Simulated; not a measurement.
Input

```
crystal:
  lattice:
    - [5.011640536, 0.0, 0.0]
    - [0.0, 5.011640536, 0.0]
    - [0.0, 0.0, 2.7576441379]
  atoms:
    - { symbol: Ti, position: [0.5, 0.0, 0.5] }
    - { symbol: Ti, position: [0.0, 0.5, 0.5] }
    - { symbol: Si, position: [0.0, 0.0, 0.0] }
    - { symbol: "N", position: [0.2448009488, 0.7551990512, 0.0] }
    - { symbol: "N", position: [0.2448009488, 0.2448009488, 0.0] }
    - { symbol: "N", position: [0.7551990512, 0.7551990512, 0.0] }
    - { symbol: "N", position: [0.7551990512, 0.2448009488, 0.0] }
kpoints:
  mp_grid: { grid: [6, 6, 10] }
  band_path:
    path:
      - [0.0, 0.0, 0.0]
      - [0.0, 0.5, 0.0]
      - [0.5, 0.5, 0.0]
      - [0.0, 0.0, 0.5]
      - [0.0, 0.5, 0.5]
      - [0.5, 0.5, 0.5]
    npoints: 1
hamiltonian:
  xc: r2scan
  dispersion: rvv10
scf:
  occupations: { method: fermi_dirac, width: 0.03 }
  n_extra_bands: 5
output:
  forces: true
  stress: true
  eigenvalues: true
  write_density: true
  write_potential: true
  elf: true
  volumetric_format: npy
```

Launched as:

```sh
dft run input.yaml --threads 4 --pin off --max-ram 4608MiB --backend cpu --events-out ev --progress --plain --runs-dir out
```

Below, planes, directions and counts refer to the conventional cell (a = 5.01 Å, b = 5.01 Å, c = 2.76 Å, α = 90.00°, β = 90.00°, γ = 90.00°).

Space group P4/mmm; a cell that goes back to a database of computed crystals (as listed there, or changed since), not necessarily the ambient phase; started from the K2PdCl4-123 prototype, which need not be the ambient phase; computed without spin polarisation.

These are results of an electronic-structure code, DFT, r2SCAN+rVV10, plane waves, PAW, not measurements.

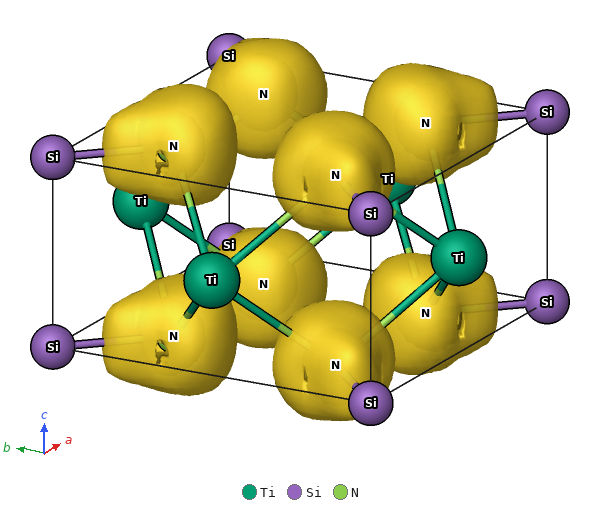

Ti2SiN4. Isosurface of the ELF at 0.75 (yellow), seen at an oblique angle. Core shells and regions of very low density are left out. Sticks mark near contacts.

Q: Where are the electrons localised?

A: The surface consists of four regions on N in which the atom's valence shell and bonds are merged, counted in one cell of 7 atoms. Regions shared between cells count once.

Values along some short contacts:
Si–N (1.74 Å): the ELF peaks at about 0.85 between the atoms. Ti–N (2.25 Å): the ELF peaks at about 0.85 in the valence shell of N, 0.7 Å from its nucleus, and is about 0.25 at the midpoint (no localised pair shows between them).

The r2SCAN+rVV10 single point behind this (7 atoms in its input) needed 38 s of wall time on 4 threads of AMD EPYC (Zen 3), with a peak memory of 0.72 GiB. The host was shared, and the program was a development build.
